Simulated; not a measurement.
**One crystal, many levels of theory: BiP (buckled honeycomb monolayer)**

Aim: the gap of BiP (buckled honeycomb monolayer) at several levels of theory on one structure, with the time that each takes.

Program: an electronic-structure code. Level of theory: density functionals, hybrids and G0W0, plane waves, PAW. Results are calculated unless marked as measured.

## 1. Set-up

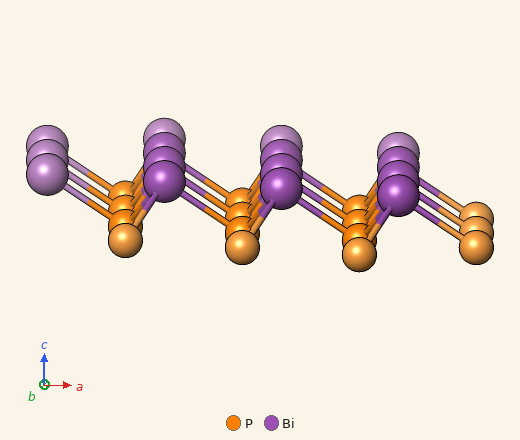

The cell as given, nearly edge on (phosphorus orange, bismuth purple). 3×3×1 cells are drawn. Some periodic images of atoms are drawn too.

The cell holds 2 atoms: 1 P and 1 Bi. Its edges and angles: a = 3.817 Å, b = 3.817 Å, c = 26.200 Å, α = 90.0°, β = 90.0°, γ = 120.0°. Vacuum lies along c.

The structure was relaxed with PBEsol. In the band run's own cell and settings the largest force is 0.06 eV/Å. The runs that relaxed it are not among those shown. Spin-orbit coupling is left out unless a step names it. The Coulomb interaction is cut off across the vacuum.

The logs state that the PAW files were generated under PBE.

## 2. PBEsol on the 6×6×1 mesh

Levels along a band path and on the mesh show where this functional puts the band edges.

This step: DFT, PBEsol, plane waves, PAW; PAW set soft_1.

Input file input.yaml:

```yaml
crystal:
  lattice:
    - [3.8173747469, 0.0, 0.0]
    - [-1.9086873734, 3.3059435066, 0.0]
    - [0.0, 0.0, 26.2]
  atoms:
    - { symbol: P, position: [0.3333333333, 0.6666666667, 0.4718319318] }
    - { symbol: Bi, position: [0.6666666667, 0.3333333333, 0.5281680682] }
  periodic: [true, true, false]
kpoints:
  mp_grid: { grid: [6, 6, 1] }
  band_path:
    path:
      - [0, 0, 0]
      - [0.5, 0, 0]
      - [0.3333333333333, 0.3333333333333, 0]
      - [0, 0, 0]
    npoints: 10
hamiltonian:
  xc: pbesol
  pseudopotentials: { kind: paw, paw: { folder: soft_1 }, xc_functional: pbe }
scf:
  occupations: { method: fermi_dirac, width: 0.02 }
  n_extra_bands: 4
output:
  eigenvalues: true
  forces: true
  stress: true
  write_density: true
  write_potential: true
  elf: true
  volumetric_format: npy
```

On the command line:

```console
$ dft run input.yaml --threads 4 --pin off --max-ram 17510MiB --backend cpu --events-out ev --progress --plain --runs-dir out
```

Numbers of over 12 decimals in the logs are rounded to 6 here.

The log of the run:

```text
scf.n_extra_bands = 4 over 10 filled bands (N_el = 20.0): the run solves 14 bands
Engine: dft, aarch64-unknown-linux-gnu
Pseudopotentials: kind: paw
Pseudopotential: P, paw, valence charge 5, recommended cutoff 420 eV (normal), soft_1/P.paw
Pseudopotential: Bi, paw, valence charge 15, recommended cutoff 420 eV (normal), soft_1/Bi.paw
Functional definition: PBEsol
  exchange = pbesol_x
  correlation = pbesol_c
Crystal: 2 atoms, lattice volume = 330.645 Å³
Basis set: ecut = 420 eV, 6459 PW (Γ), exchange–correlation on 54×54×360 points (8 copies of the dense FFT grid, shifted against one another)
Bands: 14, of which v1, the nominal top of the filled ones, is band 10 counted from 1 (9 counted from 0)
Symmetry: 6 space group operations
Space group: P3m1 (ITA 156), of the structure as read, at distance tolerance 6.9e-5 Å
k-points: 7 of 36 (time reversal used)
Non-local potential: P, projectors of the file, l = 0: 2, l = 1: 2, l = 2: 1
Non-local potential: Bi, projectors of the file, l = 0: 2, l = 1: 2, l = 2: 2, l = 3: 1
PAW form: soft (Blöchl's): semilocal exchange-correlation on the pseudo side does not see the compensation charge
PAW frozen core: P, regenerated for the run's functional, and the local potential with it (the file was generated under x = pbe(κ = 0.804, μ = 0.219515), c = pbe(β = 0.066725))
PAW frozen core: Bi, regenerated for the run's functional, and the local potential with it (the file was generated under x = pbe(κ = 0.804, μ = 0.219515), c = pbe(β = 0.066725))
PAW one-centre angular grid: P, 110 points (default); XC on 64 Gauss nodes
PAW one-centre angular grid: Bi, 590 points (default); XC on 64 Gauss nodes
Initial density: superposition of atomic densities (neutral atoms: chi_scale 0, normalization atom)
Initial wavefunctions: pseudopotential atomic-orbital guess
Functional: x = pbesol(κ = 0.804, μ = 0.123457), c = pbesol(β = 0.046)
SCF iter   1: F=—  HF=-12984.241106 eV  |F-HF|=—  |Δ(HF+E_count)|=         —  Δρ=1.37e-2  dr2=2.68e0  ethr=3.10e-3  ⟨swp⟩=16.0  Hψ=1130  notcnv=0
preconditioner: auto → none  [insulator: Δε(μ)=1.917 eV  Ē_g=9.124 eV  σ=0.020 eV  W_gap=1.00  n_scr=14 (ndim 8)  ℏωp=6.5 eV  f_vac=0.760  D(μ)=0.00/eV (n_scr^D=0)  ε∞_Penn≈1.5]
SCF iter   2: F=—  HF=-12986.630184 eV  |F-HF|=—  |Δ(HF+E_count)|=    2.39e0  Δρ=2.58e-2  dr2=2.77e1  ethr=3.10e-3  ⟨swp⟩=5.4  Hψ=350  notcnv=0  defer=1  recentre
SCF iter   3: F=—  HF=-12983.939244 eV  |F-HF|=—  |Δ(HF+E_count)|=    2.69e0  Δρ=7.62e-3  dr2=5.63e-1  ethr=3.10e-3  ⟨swp⟩=5.1  Hψ=383  notcnv=0
SCF iter   4: F=—  HF=-12983.856877 eV  |F-HF|=—  |Δ(HF+E_count)|=   8.24e-2  Δρ=2.01e-3  dr2=9.91e-3  ethr=2.82e-3  ⟨swp⟩=3.1  Hψ=169  notcnv=0
SCF iter   5: F=—  HF=-12983.855794 eV  |F-HF|=—  |Δ(HF+E_count)|=   1.08e-3  Δρ=5.17e-4  dr2=9.91e-4  ethr=4.96e-5  ⟨swp⟩=4.6  Hψ=288  notcnv=0
SCF iter   6: F=—  HF=-12983.855619 eV  |F-HF|=—  |Δ(HF+E_count)|=   1.75e-4  Δρ=1.98e-4  dr2=3.16e-4  ethr=4.96e-6  ⟨swp⟩=3.3  Hψ=222  notcnv=0
SCF iter   7: F=—  HF=-12983.855539 eV  |F-HF|=—  |Δ(HF+E_count)|=   8.00e-5  Δρ=6.22e-5  dr2=2.00e-5  ethr=1.58e-6  ⟨swp⟩=2.3  Hψ=147  notcnv=0
SCF iter   8: F=—  HF=-12983.855551 eV  |F-HF|=—  |Δ(HF+E_count)|=   1.24e-5  Δρ=2.04e-5  dr2=2.76e-6  ethr=1.00e-7  ⟨swp⟩=3.7  Hψ=196  notcnv=0
SCF iter   9: F=—  HF=-12983.855551 eV  |F-HF|=—  |Δ(HF+E_count)|=   4.65e-7  Δρ=8.72e-6  dr2=4.37e-7  ethr=1.38e-8  ⟨swp⟩=3.0  Hψ=202  notcnv=0
SCF iter  10: F=-12983.855551 eV  HF=-12983.855551 eV  |F-HF|=3.97e-10  |Δ(HF+E_count)|=   8.46e-8  Δρ=1.20e-6  dr2=5.60e-9  ethr=5.00e-10  ⟨swp⟩=18.9  Hψ=1036  notcnv=0
SCF 1 converged in 10 iterations: F = -12983.855551 eV  dr2 = 5.60e-9
[...]
NSCF: frozen V_eff on 31 k-points
SCF converged after 10 iterations
Free energy (F): -12983.855551 eV
Harris-Foulkes:  -12983.855551 eV  (|F-HF|=3.97e-10)
Internal energy: -12983.855551 eV  (E = F + TS)
E sigma→0 (E₀):  -12983.855551 eV
Fermi energy:    -4.437495 eV
--- Per-component energies (eV) ---
  E_band       = -374.485869
  E_kinetic    = 320.847210
  E_local      = -17435.394954  (includes V_loc(G=0)·N_el)
  E_nonlocal   = 443.637667
  E_hartree    = 8395.094132
  E_xc         = -220.459907
  E_vxc        = -189.251431  (∫ρ·V_xc dr)
  E_paw        = -11053.509725  (= ΣΔE_a)
  E_vpaw       = -304.516305  (= ΣTr[D̂ρ^β])
  E_aug_tail   = 0.000203  (compensation charges beyond the density's cutoff)
  E_ewald      = 6565.793933
  E_core_change = 0.135890  (= ΣΔE_core)
  E_smearing   = -0.000000  (= −TS)
  E_closure    = 0.000000  (closes the sum)
  Σ components = -12983.855551   (vs F -12983.855551, Δ=0.00e0)
--- Forces (eV/Å), atoms counted from 1 ---
  atom   1  P     -0.00000000     0.00000000    -0.00460116
  atom   2  Bi     0.00000000    -0.00000000     0.00458215
  max |Σ_I F_I| component: 1.90e-5 eV/Å
--- 2D stress c σ (N/m, compression-positive) ---
        0.026894      -0.000000       0.000000
       -0.000000       0.026894       0.000000
        0.000000       0.000000       0.000000
  P = ½ c Tr σ = 0.0269 N/m
--- Band table (eV; the first three rows and the last of 7) ---
  k-point 0: bands = [... 6 lower, -12.2112, -5.6716, -5.1461, -5.1461, -3.6379, -1.5156, -1.5156, -0.9890]
  k-point 1: bands = [... 6 lower, -12.2253, -7.0697, -5.6881, -5.5537, -3.1406, -1.6061 (-1.6061°), -1.0692, -0.5139]
  k-point 2: bands = [... 6 lower, -12.8427, -8.4218, -6.4661, -5.9054, -3.7068, -1.6401, -0.8085, 0.3261]
  k-point 6: bands = [... 6 lower, -14.2202, -9.0407, -7.0375, -6.9423, -3.3567, -1.4356, -0.6862, 2.1034]
  ° read free of the cell's end (the report's vacuum.weakly_bound_levels)
```

Elapsed: 3.1 s, on 4 threads of Arm Neoverse V1, shared host; peak memory 0.52 GiB.

Reading the cycles: dr2 is the Hartree energy of the density residual (eV), the measure of convergence; HF is the Harris–Foulkes estimate of the energy, which meets the free energy F at convergence.

Numbers from this step:

```yaml
filled_bands: 10
gap: 1.429 eV
valence_top_at: Γ
conduction_bottom_at: k = (0.300, 0.000, 0.000)
least_direct_gap: 1.508 eV
cell_height: 26.2 Å
thickness_between_outer_atoms: 1.476 Å
ionisation_potential_top_face: 4.450 eV
electron_affinity_top_face: 3.021 eV
```

Over mesh and path the gap is 1.429 eV, from k = Γ to k = (0.300, 0.000, 0.000). The least direct gap found is 1.508 eV, at k = Γ. On the 6×6×1 mesh alone the same run gives 1.439 eV, so that mesh misses an edge of PBEsol: 1.439 − 1.429 = +0.010 eV.

## 3. PBEsol+SOC on the 9×9×1 mesh

This run has two-component orbitals with spin-orbit coupling.

This step: DFT, PBEsol with spin-orbit coupling, plane waves, PAW; PAW set soft_1.

input.yaml, the sections that differ from step 2:

```yaml
kpoints:
  mp_grid: { grid: [9, 9, 1] }
  band_path:
    path:
      - [0, 0, 0]
      - [0.5, 0, 0]
      - [0.3333333333333, 0.3333333333333, 0]
      - [0, 0, 0]
    npoints: 10
hamiltonian:
  xc: pbesol
  pseudopotentials: { kind: paw_fr, paw: { folder: soft_1 }, xc_functional: pbe }
scf:
  occupations: { method: fixed }
  n_extra_bands: 8
magnetization:
  noncollinear: true
  spin_orbit: true
# crystal, output: as in step 2
```

The log of the run:

```text
[...]
non-collinear run that drives no moment, with spin-orbit: no starting moment large enough to seed its density (crystal.atoms[].spin), no starting occupations that ask for one, no magnetisation constraint and no magnetic field, so the semilocal B_xc is pinned to zero
Crystal: 2 atoms, lattice volume = 330.645 Å³
Basis set: ecut = 420 eV, 6459 PW (Γ), exchange–correlation on 54×54×360 points (8 copies of the dense FFT grid, shifted against one another)
Bands: 28, of which v1, the nominal top of the filled ones, is band 20 counted from 1 (19 counted from 0)
Symmetry: 6 space group operations + 6 with time reversal
[...]
k-points: 12 of 81 (time reversal used)
Projection manifold: j_resolved (fully-relativistic pseudo-atomic orbitals)
[...]
--- Forces (eV/Å), atoms counted from 1 ---
  atom   1  P     -0.00000000     0.00000000    -0.06176974
  atom   2  Bi     0.00000000    -0.00000000     0.06178048
  max |Σ_I F_I| component: 1.07e-5 eV/Å
--- 2D stress c σ (N/m, compression-positive) ---
        0.117960      -0.000000       0.000000
       -0.000000       0.117960       0.000000
        0.000000       0.000000       0.000000
  P = ½ c Tr σ = 0.1180 N/m
--- Band table (eV; the first three rows and the last of 12) ---
  k-point 0: bands = [... 16 lower, -5.2359, -5.2359, -4.9444, -4.9444, -3.6726, -3.6726, -2.1111 (-2.1111°), -2.1111 (-2.1111°), ... 4 higher]
  k-point 1: bands = [... 16 lower, -5.8126, -5.6146, -5.2795, -5.2614, -3.0884, -3.0706, -2.3158 (-2.3158°), -1.8251 (-1.8251°), ... 4 higher]
  k-point 2: bands = [... 16 lower, -6.3257, -5.9946, -5.4957, -5.3805, -3.6056, -3.3415, -1.9174 (-1.9174°), -1.2177 (-1.2177°), ... 4 higher]
  k-point 11: bands = [... 16 lower, -7.6208, -6.8785, -6.8290, -6.6902, -3.5744, -3.1195, -1.8071, -1.1767, ... 4 higher]
  ° read free of the cell's end (the report's vacuum.weakly_bound_levels)
[key lines of the parts left out:]
SCF converged after 9 iterations
Magnetization: |M| = 0.0000 μB,  M = (+0.0000, +0.0000, +0.0000) μB
Free energy (F): -13024.735462 eV
Fermi energy:    -4.944385 eV
```

Run time: 21 s. Hardware: 4 threads; peak memory 1.1 GiB.

Numbers from this step:

```
filled bands                    : 20
gap                             : 1.065 eV
valence top at                  : Γ
conduction bottom at            : k = (0.300, 0.000, 0.000)
least direct gap                : 1.272 eV
cell height                     : 26.2 Å
thickness between outer atoms   : 1.476 Å
ionisation potential (top face) : 4.270 eV
electron affinity (top face)    : 3.205 eV
```

Over mesh and path the gap is 1.065 eV, from k = Γ to k = (0.300, 0.000, 0.000). The least direct gap found is 1.272 eV, at k = Γ. On the 9×9×1 mesh alone the same run gives 1.070 eV, so that mesh misses an edge of PBEsol+SOC: 1.070 − 1.065 = +0.005 eV. PBEsol+SOC against PBEsol: 1.065 − 1.429 = −0.364 eV. The runs also differ in mesh (6×6×1 and 9×9×1), so how much of this comes from spin-orbit coupling alone is not known.

## 4. r2SCAN on the 9×9×1 mesh

r2SCAN is a meta-GGA: it depends on the kinetic-energy density as well as on the density and its gradient.

This step: DFT, r2SCAN, plane waves, PAW; PAW set soft_1.

input.yaml, the sections that differ from step 3:

```yaml
kpoints:
  mp_grid: { grid: [9, 9, 1] }
  band_path:
    path:
      - [0.0, 0.0, 0.0]
      - [0.5, 0.0, 0.0]
      - [0.3333333333, 0.3333333333, 0.0]
      - [0.3, 0.0, 0.0]
    npoints: 1
hamiltonian:
  xc: r2scan
  pseudopotentials: { kind: paw, paw: { folder: soft_1 } }
scf:
  occupations: { method: fixed }
  n_extra_bands: 4
# crystal, output: as in step 3
# magnetization: removed
```

The log of the run:

```text
[...]
Crystal: 2 atoms, lattice volume = 330.645 Å³
Basis set: ecut = 500 eV, 8285 PW (Γ), exchange–correlation on 120×120×768 points (64 copies of the dense FFT grid, shifted against one another)
Bands: 14, of which v1, the nominal top of the filled ones, is band 10 counted from 1 (9 counted from 0)
Symmetry: 6 space group operations
[...]
k-point 1: bands = [... 6 lower, -12.5973, -6.4784, -5.7790, -5.6168, -2.8206, -1.6252 (-1.6252°), -1.1761, -0.5880]
  k-point 2: bands = [... 6 lower, -12.7102, -7.9488, -6.1896, -5.7286, -3.3278, -1.1730 (-1.1731°), -0.7980, -0.0578]
  k-point 11: bands = [... 6 lower, -14.8185, -9.2942, -7.2484, -7.1824, -3.2432, -1.2326, -0.5044, 2.4831]
  ° read free of the cell's end (the report's vacuum.weakly_bound_levels)
[key lines of the parts left out:]
SCF converged after 8 iterations
Free energy (F): -13171.984205 eV
Fermi energy:    -5.334050 eV
P = ½ c Tr σ = 0.5222 N/m
```

The job ended after 8.1 s (4 threads; peak memory 1.1 GiB).

This step gave:

| Quantity | Value |
| --- | --- |
| gap | 1.752 eV |
| valence top at | k = Γ |
| conduction bottom at | k = (0.300, 0.000, 0.000) |
| least direct gap | 1.924 eV |
| ionisation potential (top face) | 4.566 eV |
| electron affinity (top face) | 2.814 eV |

Over mesh and listed points the gap is 1.752 eV, from k = Γ to k = (0.300, 0.000, 0.000). The least direct gap found is 1.924 eV, at k = Γ. On the 9×9×1 mesh alone the same run gives 1.756 eV, so that mesh misses an edge of r2SCAN: 1.756 − 1.752 = +0.004 eV. r2SCAN against PBEsol: 1.752 − 1.429 = +0.323 eV. The runs also differ in mesh (6×6×1 and 9×9×1) and plane-wave cutoff (420 eV and 500 eV), so how much of this comes from the functional alone is not known. The program's warnings for this run: xc potential rough in thin density.

## 5. HSE06 on the 6×6×1 mesh

HSE06 mixes in a quarter of exact exchange at short range.

This step: DFT, HSE06, plane waves, PAW; PAW set soft_1.

input.yaml, as its differences from that of step 4:

```diff
@@ -10,3 +10,3 @@
 kpoints:
-  mp_grid: { grid: [9, 9, 1] }
+  mp_grid: { grid: [6, 6, 1] }
   band_path:
@@ -19,3 +19,3 @@
 hamiltonian:
-  xc: r2scan
+  xc: hse06
   pseudopotentials: { kind: paw, paw: { folder: soft_1 } }
@@ -24,9 +24,4 @@
   n_extra_bands: 4
+  convergence: { dr2_threshold: 1.0e-10 }
 output:
   eigenvalues: true
-  forces: true
-  stress: true
-  write_density: true
-  write_potential: true
-  elf: true
-  volumetric_format: npy
```

The log of the run:

```text
[...]
davidson cushion auto → on  (no smearing: the cushion is to keep the highest requested band from converging to the state above it; pin scf.eigensolver.cushion to override)
Crystal: 2 atoms, lattice volume = 330.645 Å³
Basis set: ecut = 420 eV, 6459 PW (Γ)
Bands: 14, of which v1, the nominal top of the filled ones, is band 10 counted from 1 (9 counted from 0)
Symmetry: 6 space group operations
[...]
k-points: 7 of 36 (time reversal used)
[...]
--- Band table (eV; the first three rows and the last of 7) ---
  k-point 0: bands = [... 6 lower, -13.2441, -6.0653, -5.4949, -5.4949, -3.2956, -1.0985, -1.0985, -1.0069]
  k-point 1: bands = [... 6 lower, -13.2492, -7.5399, -6.0821, -5.9492, -2.8313, -1.2780, -0.6083, -0.4385]
  k-point 2: bands = [... 6 lower, -13.9262, -9.0694, -6.9398, -6.3216, -3.4576, -1.2520, -0.3209, 0.3773]
  k-point 6: bands = [... 6 lower, -15.6338, -9.7194, -7.6080, -7.4386, -3.0881, -1.0277, -0.2064, 2.3573]
  the weakly bound empty levels are not read free of the cell's end (exact_exchange)
[key lines of the parts left out:]
Free energy (F): -13158.432256 eV
Fermi energy:    -5.494857 eV
```

Run time: 56 s. Hardware: 4 threads; peak memory 1.7 GiB.

Numbers from this step:

- gap: 2.037 eV
- valence top at: Γ
- conduction bottom at: k = (0.300, 0.000, 0.000)
- least direct gap: 2.199 eV
- ionisation potential (top face): 4.734 eV
- electron affinity (top face): 2.697 eV
- exact-exchange fraction: 0.25

Over mesh and listed points the gap is 2.037 eV, from k = Γ to k = (0.300, 0.000, 0.000). The least direct gap found is 2.199 eV, at k = Γ. HSE06 against PBEsol: 2.037 − 1.429 = +0.608 eV, with the same mesh, files and cutoff, and both edges at the same k points.

## 6. PBE0 on the 6×6×1 mesh

PBE0 mixes in a quarter of exact exchange at all distances.

This step: DFT, PBE0, plane waves, PAW; PAW set soft_1.

input.yaml, as its differences from that of step 5:

```diff
@@ -19,3 +19,3 @@
 hamiltonian:
-  xc: hse06
+  xc: pbe0
   pseudopotentials: { kind: paw, paw: { folder: soft_1 } }
@@ -24,4 +24,7 @@
   n_extra_bands: 4
-  convergence: { dr2_threshold: 1.0e-10 }
 output:
   eigenvalues: true
+  write_density: true
+  write_potential: true
+  elf: true
+  volumetric_format: npy
```

The log of the run:

```text
[...]
Crystal: 2 atoms, lattice volume = 330.645 Å³
Basis set: ecut = 420 eV, 6459 PW (Γ)
Bands: 14, of which v1, the nominal top of the filled ones, is band 10 counted from 1 (9 counted from 0)
Symmetry: 6 space group operations
[...]
k-points: 7 of 36 (time reversal used)
[...]
SCF iter   4: F=—  HF=-13154.424890 eV  |F-HF|=—  |Δ(HF+E_count)|=   6.20e-2  Δρ=2.69e-3  dr2=1.81e-2  ethr=6.42e-5  ⟨swp⟩=4.9  Hψ=619  notcnv=0  defer=3
[...]
--- Band table (eV; the first three rows and the last of 7) ---
  k-point 0: bands = [... 6 lower, -13.6614, -6.4423, -5.8164, -5.8164, -2.9864, -0.8203, -0.7361, -0.7361]
  k-point 1: bands = [... 6 lower, -13.6636, -7.9042, -6.4127, -6.3113, -2.5083, -0.9547, -0.2411, -0.2351]
  k-point 2: bands = [... 6 lower, -14.3387, -9.4713, -7.2885, -6.6782, -3.1388, -0.8965, 0.0598, 0.6060]
  k-point 6: bands = [... 6 lower, -16.0567, -10.1290, -7.9845, -7.8074, -2.7539, -0.6604, 0.1725, 2.6915]
  the weakly bound empty levels are not read free of the cell's end (exact_exchange)
[key lines of the parts left out:]
Free energy (F): -13155.502719 eV
Fermi energy:    -5.816432 eV
```

The job ended after 56 s (4 threads; peak memory 1.8 GiB; 3.5 min of CPU time).

This step gave:

```
gap                             : 2.670 eV
valence top at                  : Γ
conduction bottom at            : k = (0.300, 0.000, 0.000)
least direct gap                : 2.830 eV
ionisation potential (top face) : 5.047 eV
electron affinity (top face)    : 2.377 eV
exact-exchange fraction         : 0.25
```

Over mesh and listed points the gap is 2.670 eV, from k = Γ to k = (0.300, 0.000, 0.000). The least direct gap found is 2.830 eV, at k = Γ. On the 6×6×1 mesh alone the same run gives 2.678 eV, so that mesh misses an edge of PBE0: 2.678 − 2.670 = +0.008 eV. PBE0 against HSE06: 2.670 − 2.037 = +0.633 eV, with the same mesh, files and cutoff, and both edges at the same k points. The program's warnings for this run: xc potential rough in thin density.

(Continued in part 2 of 2.)

[Paths, hosts, dates, memory and timing lines, banners, echoed tables and standing remarks are left out of the program output.]

[Logs are printed without paths, hosts, clocks, repeated set-up lines and the standing remarks that a program may print on its own settings, such as how far it seeks lower states.]

[Runs of the session that timed out or met a known fault of the program may be left out.]

[Cells called generated may have been cut or substituted from an entry of the Crystallography Open Database or the Materials Project.]

[Hosts, paths, dates, database ids (printed as entryN), source tags and the programs' standing remarks are cut or masked in the printed files.]
